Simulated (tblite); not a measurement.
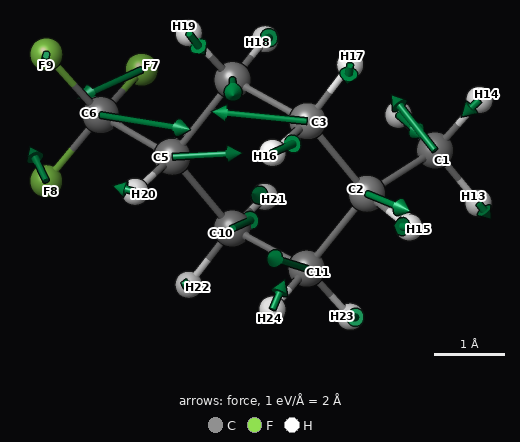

Starting geometry of C8H13F3 with the computed forces as green arrows. The picture is a ball-and-stick view, seen at a tilt.

Level of theory: tblite 0.8.0, GFN2-xTB geometry optimisation, gas phase. 

> What follows when this structure is relaxed?

It isn't relaxed: the largest force vector, on a C atom, is 0.85 eV/Å. The final displacements follow the starting forces only in part (cosine between the two patterns 0.39). Over 30 geometry steps the energy falls by 1.63 kcal/mol. The atom that moves furthest after the best rigid fit is an H atom (0.068 Å). By element the largest moves are H 0.068 Å, C 0.040 Å, F 0.032 Å. Some distances before and after: C–C 1.546 → 1.526 Å, C–H 1.108 → 1.093 Å, C–C 1.530 → 1.519 Å, C–H 1.084 → 1.091 Å. Bond angles that change, for instance: C–C–F 110.4° → 112.5°, F–C–F 108.2° → 106.2°.

The GFN2-xTB geometry optimisation behind this (24 atoms in its input) took 0.23 s on one thread of Arm Neoverse V2, with a peak memory of 0.18 GiB. The host was shared with other jobs, which can slow a run.
